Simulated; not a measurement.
# The potential across Ir(310)

A slab of Ir(310) between vacuum on both sides (PBE, 16 × 10 k-points in the plane). The curve is the electrostatic potential energy of an electron, averaged over planes parallel to the surface; zero is the Fermi level.

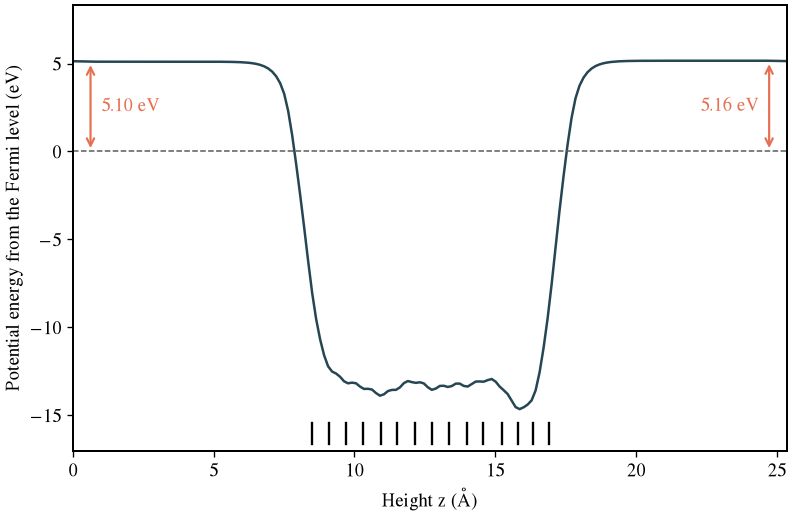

Away from the slab the potential is flat, and its height above the Fermi level is the work function: 5.16 eV on the upper face and 5.10 eV on the lower one. The difference of 0.06 eV is the step that the slab's dipole makes between its two sides. The ticks at the foot mark the 15 atomic layers, 8.4 Å from the first to the last. Near the lower face the layers keep the bulk's spacing, near the upper one they are relaxed. Near the atoms the curve depends on how their cores are smoothed; only its flat parts count here.

Unless a measurement is named, the values are calculated.

Cost of the run (SCF and DOS, PBE, Ir, 15 atoms, k-mesh 16×10×1, cutoff 420 eV): 7.7 min of wall time on 4 threads of Arm Neoverse V1, shared host.
